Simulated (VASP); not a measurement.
# From one sheet to two: 1T-CdI2 monolayer, part 5 of 6

What are the lattice, gap and band positions of 1T-CdI2 monolayer, and what does a second sheet change?

VASP 6.6.1, plane waves and PAW; the level of theory is named at each step.

So far. Step 12 (A rigid stacking): Energy at zero smearing: 3.10159 eV.

## (13) Relaxing the bilayer

Level of this step: optB86b-vdW; plane waves and PAW (Cd, I) (VASP).

The lowest stacking relaxes at the monolayer's lattice.

INCAR reads:

```
SYSTEM = CdI2
PREC = Normal
ENCUT = 360
EDIFF = 1E-07
NELM = 120
ISMEAR = 0
SIGMA = 0.03
LREAL = .FALSE.
ALGO = Fast
GGA = MK
AGGAC = 0
LUSE_VDW = .TRUE.
PARAM1 = 0.1234
PARAM2 = 1
LASPH = .TRUE.
NBANDS = 32
LORBIT = 11
LWAVE = .FALSE.
LCHARG = .FALSE.
KPAR = 4
IBRION = 2
NSW = 70
ISIF = 2
EDIFFG = -0.004
POTIM = 0.8
MAXMIX = 40
IDIPOL = 3
LDIPOL = .TRUE.
DIPOL = 0.5 0.5 0.5
```

POSCAR reads:

```
CdI2
1.0
    4.2308359872      0.0000000000      0.0000000000
   -2.1154179936      3.6640114442      0.0000000000
    0.0000000000      0.0000000000     27.0779493168
Cd I
2 4
Direct
    0.0000000000      0.0000000000      0.3783332000
    0.0000000000      0.0000000000      0.6216668000
    0.3333333300      0.6666666700      0.3139085600
    0.6666666700      0.3333333300      0.4427578500
    0.3333333300      0.6666666700      0.5572421500
    0.6666666700      0.3333333300      0.6860914400
```

KPOINTS reads:

```
Automatic mesh
0
Gamma
9 9 1
0 0 0
```

The projector-augmented-wave data sets are Cd and I (PBE family, release 64).

The run is started by

```
> mpirun -np 4 vasp_std
```

The program printed:

```text
[... set-up lines as in an earlier step ...]
 entering main loop
       N       E                     dE             d eps       ncg     rms          rms(c)
[... 5 cycles as in an earlier step ...]
RMM:   6     0.305710367452E+01    0.63470E+00   -0.13592E+00   768   0.524E+00    0.717E+00
RMM:   7     0.308795953253E+01    0.30856E-01   -0.74920E-01   768   0.291E+00    0.188E+00
RMM:   8     0.310101833129E+01    0.13059E-01   -0.50097E-02   768   0.119E+00    0.547E-01
RMM:   9     0.310199061753E+01    0.97229E-03   -0.20685E-02   768   0.487E-01    0.251E-01
RMM:  10     0.310174494891E+01   -0.24567E-03   -0.16650E-03   796   0.226E-01    0.617E-02
RMM:  11     0.310147941767E+01   -0.26553E-03   -0.50493E-04   818   0.117E-01    0.507E-02
RMM:  12     0.310132449460E+01   -0.15492E-03   -0.10603E-04   809   0.440E-02    0.442E-02
RMM:  13     0.310113930102E+01   -0.18519E-03   -0.73105E-05   774   0.341E-02    0.204E-02
RMM:  14     0.310112612053E+01   -0.13180E-04   -0.17992E-05   771   0.177E-02    0.871E-03
RMM:  15     0.310108801586E+01   -0.38105E-04   -0.89871E-06   761   0.117E-02    0.864E-03
RMM:  16     0.310098618702E+01   -0.10183E-03   -0.38111E-05   835   0.173E-02    0.573E-03
RMM:  17     0.310095213478E+01   -0.34052E-04   -0.13673E-05   758   0.105E-02    0.523E-03
RMM:  18     0.310094648795E+01   -0.56468E-05   -0.13655E-06   604   0.414E-03    0.300E-03
RMM:  19     0.310093961486E+01   -0.68731E-05   -0.28359E-06   649   0.441E-03    0.143E-03
RMM:  20     0.310093856831E+01   -0.10466E-05   -0.16350E-07   498   0.180E-03    0.110E-03
RMM:  21     0.310093755955E+01   -0.10088E-05   -0.87606E-08   442   0.102E-03    0.694E-04
RMM:  22     0.310093506389E+01   -0.24957E-05   -0.24000E-07   504   0.159E-03    0.443E-04
RMM:  23     0.310093441913E+01   -0.64477E-06   -0.23807E-08   373   0.727E-04    0.366E-04
RMM:  24     0.310093313564E+01   -0.12835E-05   -0.64461E-08   445   0.109E-03    0.303E-04
RMM:  25     0.310093260368E+01   -0.53195E-06   -0.34603E-08   397   0.111E-03    0.264E-04
RMM:  26     0.310093243862E+01   -0.16507E-06   -0.72015E-09   304   0.516E-04    0.246E-04
RMM:  27     0.310093227544E+01   -0.16318E-06   -0.41304E-09   343   0.543E-04    0.233E-04
RMM:  28     0.310093224643E+01   -0.29007E-07   -0.23470E-09   296   0.460E-04
   1 F= 0.31009322E+01 E0= 0.31009322E+01  d E =0.310093E+01
 curvature:   0.00 expect dE= 0.000E+00 dE for cont linesearch  0.000E+00
 trial: gam= 0.00000 g(F)=  0.299E-02 g(S)=  0.000E+00 ort = 0.000E+00 (trialstep = 0.100E+01)
 search vector abs. value=  0.299E-02
 bond charge predicted
       N       E                     dE             d eps       ncg     rms          rms(c)
DAV:   1     0.309909480699E+01   -0.18375E-02   -0.20551E-01   880   0.189E+00    0.201E-01
RMM:   2     0.309886818344E+01   -0.22662E-03   -0.69390E-03   768   0.348E-01    0.778E-02
RMM:   3     0.309853738353E+01   -0.33080E-03   -0.80152E-04   768   0.159E-01    0.598E-02
RMM:   4     0.309854245786E+01    0.50743E-05   -0.22046E-04   768   0.813E-02    0.332E-02
RMM:   5     0.309843615619E+01   -0.10630E-03   -0.14521E-04   768   0.530E-02    0.210E-02
RMM:   6     0.309844803469E+01    0.11878E-04   -0.32092E-05   771   0.263E-02    0.824E-03
RMM:   7     0.309844926844E+01    0.12338E-05   -0.11846E-05   771   0.138E-02    0.596E-03
RMM:   8     0.309844976457E+01    0.49613E-06   -0.22601E-06   680   0.584E-03    0.752E-03
RMM:   9     0.309844761575E+01   -0.21488E-05   -0.97254E-07   595   0.492E-03    0.560E-03
RMM:  10     0.309844515817E+01   -0.24576E-05   -0.56268E-07   585   0.360E-03    0.323E-03
RMM:  11     0.309844525825E+01    0.10008E-06   -0.80391E-08   458   0.131E-03    0.275E-03
RMM:  12     0.309844451031E+01   -0.74793E-06   -0.11478E-07   469   0.145E-03    0.136E-03
RMM:  13     0.309844383425E+01   -0.67607E-06   -0.68407E-08   468   0.111E-03    0.608E-04
RMM:  14     0.309844383677E+01    0.25193E-08   -0.72681E-09   234   0.427E-04
   2 F= 0.30984438E+01 E0= 0.30984438E+01  d E =-.248841E-02
[... from here on, the cycles between the ionic steps are left out ...]
   3 F= 0.30965089E+01 E0= 0.30965089E+01  d E =-.442336E-02
   4 F= 0.30945894E+01 E0= 0.30945894E+01  d E =-.191946E-02
   5 F= 0.30914608E+01 E0= 0.30914608E+01  d E =-.504808E-02
   6 F= 0.30899255E+01 E0= 0.30899255E+01  d E =-.153532E-02
   7 F= 0.30861367E+01 E0= 0.30861367E+01  d E =-.532406E-02
   8 F= 0.30819029E+01 E0= 0.30819029E+01  d E =-.955788E-02
   9 F= 0.30855490E+01 E0= 0.30855490E+01  d E =-.591181E-02
  10 F= 0.30812598E+01 E0= 0.30812598E+01  d E =-.102010E-01
  11 F= 0.30797872E+01 E0= 0.30797872E+01  d E =-.147262E-02
  12 F= 0.30792300E+01 E0= 0.30792300E+01  d E =-.202975E-02
  13 F= 0.30787704E+01 E0= 0.30787704E+01  d E =-.459663E-03
 trial-energy change:   -0.000460  1 .order   -0.000455   -0.000681   -0.000230
 step:   2.3504(harm=  2.4124)  dis= 0.01252  next Energy=     3.078716 (dE=-0.514E-03)
 bond charge predicted
       N       E                     dE             d eps       ncg     rms          rms(c)
DAV:   1     0.307882615475E+01    0.55746E-04   -0.67260E-02   840   0.126E+00    0.761E-02
RMM:   2     0.307872764285E+01   -0.98512E-04   -0.10414E-03   768   0.159E-01    0.183E-02
RMM:   3     0.307871633426E+01   -0.11309E-04   -0.12449E-04   768   0.637E-02    0.459E-03
RMM:   4     0.307871201428E+01   -0.43200E-05   -0.21820E-05   796   0.267E-02    0.548E-03
RMM:   5     0.307871092110E+01   -0.10932E-05   -0.39993E-06   781   0.120E-02    0.399E-03
RMM:   6     0.307870985658E+01   -0.10645E-05   -0.94757E-07   621   0.555E-03    0.306E-03
RMM:   7     0.307870979746E+01   -0.59120E-07   -0.19498E-07   500   0.241E-03
  14 F= 0.30787098E+01 E0= 0.30787098E+01  d E =-.520234E-03
 curvature:  -2.35 expect dE=-0.520E-05 dE for cont linesearch -0.277E-06
 trial: gam=-0.05539 g(F)=  0.221E-05 g(S)=  0.000E+00 ort = 0.992E-05 (trialstep = 0.175E+01)
 search vector abs. value=  0.367E-05
 reached required accuracy - stopping structural energy minimisation
```

It took 16 min on 4 MPI ranks of Intel Xeon 6975P-C (Granite Rapids), shared host; peak memory 2.2 GiB.

From OUTCAR (step 13):

```text
   NELECT =      52.0000    total number of electrons

 E-fermi :  -1.9779

 k-point     1 :       0.0000    0.0000    0.0000
  band No.  band energies     occupation
    ...
     22      -2.4047      2.00000
     23      -2.1949      2.00000
     24      -2.1949      2.00000
     25      -2.1238      2.00000
     26      -2.1238      2.00000
     27       0.4353      0.00000
     28       1.0237      0.00000
     29       2.3955      0.00000
     30       2.3983      0.00000
     31       3.2291      0.00000
    ...

Total vdW correction in eV:     11.2566511

  Total        0.0969125      0.0969125     -0.3023319     -0.0000000      0.0000000     -0.0000000
  in kB        0.3699061      0.3699061     -1.1539734     -0.0000000      0.0000000     -0.0000000
  external PRESSURE =      -0.1380537 kB  Pullay stress =       0.0000000 kB

 POSITION                                       TOTAL-FORCE (eV/Angst)
 -----------------------------------------------------------------------------------
      4.23084      0.00000     10.08788        -0.000000     -0.000000      0.002306
     -0.00000      0.00000     16.99007        -0.000000      0.000000     -0.002306
     -0.00000      2.44267      8.34171        -0.000000     -0.000000      0.002370
      2.11542      1.22134     11.83467         0.000000      0.000000     -0.001846
     -0.00000      2.44267     15.24328        -0.000000     -0.000000      0.001846
      2.11542      1.22134     18.73624         0.000000     -0.000000     -0.002370
 -----------------------------------------------------------------------------------
    total drift:                                0.000000      0.000000     -0.000000

  FREE ENERGIE OF THE ION-ELECTRON SYSTEM (eV)
  ---------------------------------------------------
  free  energy   TOTEN  =         3.0787097975 eV

  energy  without entropy=        3.0787097975  energy(sigma->0) =        3.07870980

Total vdW correction in eV:     11.2566616

 vacuum level on the upper side and lower side of the slab         3.436         3.436

[... 10 parts as in an earlier step ...]

[... 9 further parts left out ...]
```

Relaxation path:

```csv
step,energy less that of the first step (eV),largest force (eV/Å)
1,0.0000,0.1380
2,-0.0025,0.0867
3,-0.0044,0.0907
4,-0.0063,0.0583
5,-0.0095,0.1186
6,-0.0110,0.1049
7,-0.0148,0.0656
8,-0.0190,0.0458
9,-0.0154,0.1624
10,-0.0197,0.0768
11,-0.0211,0.0408
12,-0.0217,0.0449
13,-0.0222,0.0156
14,-0.0222,0.0024
```

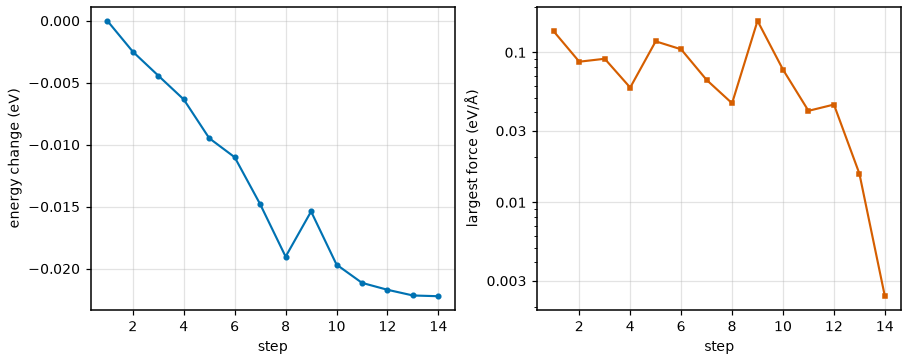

Energy and largest force along the relaxation.

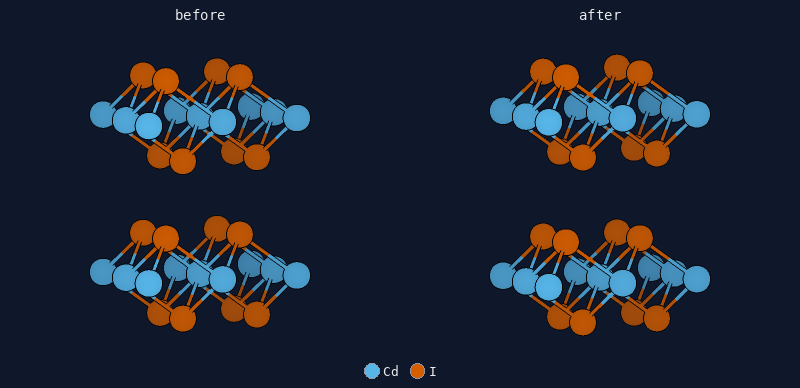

The structure before and after the relaxation, drawn at the same scale.

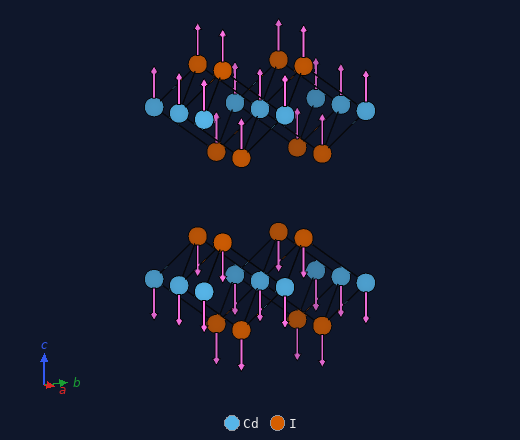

Displacements in the relaxation, exaggerated; the longest in the cell stands for 0.16 Å. 2×2×1 cells are drawn. Some periodic images of atoms are drawn too.

The atoms that moved most (Å):

```csv
atom,dx,dy,dz,length
I3,0.000,0.000,-0.158,0.158
I6,0.000,0.000,0.158,0.158
Cd2,0.000,0.000,0.157,0.157
Cd1,0.000,0.000,-0.157,0.157
I4,0.000,0.000,-0.154,0.154
I5,0.000,0.000,0.154,0.154
```

Final coordinates:

```
Cd I
1.0
     4.23084    0.00000    0.00000
    -2.11542    3.66401    0.00000
     0.00000    0.00000   27.07795
Cd I
2 4
Direct
  0.00000 0.00000 0.37255
  0.00000 0.00000 0.62745
  0.33333 0.66667 0.30806
  0.66667 0.33333 0.43706
  0.33333 0.66667 0.56294
  0.66667 0.33333 0.69194
```

This step gave:

| Quantity | Value |
| --- | --- |
| electronic steps | 212 |
| free energy (TOTEN) | 3.079 eV |
| Fermi energy | -1.978 eV |
| dipole moment | 0, 0, 0 e·Å |
| gap on the k-mesh | 2.291 eV |
| least direct gap on the k-mesh | 2.483 eV |

The run ended after 14 ionic steps, 0.022 eV below its first step, once the forces on the free atoms met EDIFFG = -0.004.

(Continued in part 6 of 6.)

[Lines on the potential files, build, host, timing and source positions are cut from VASP's logs without a mark.]

[Logs are printed without paths, hosts, clocks, repeated set-up lines and the standing remarks that a program may print on its own settings, such as how far it seeks lower states.]

[Hosts, paths, dates, database ids (printed as entryN), source tags and the programs' standing remarks are cut or masked in the printed files.]

[Runs that stopped without an error message from VASP are left out.]

[In band tables of VASP the shares of atoms and orbitals are scaled to a sum of 1 inside the atoms' spheres.]
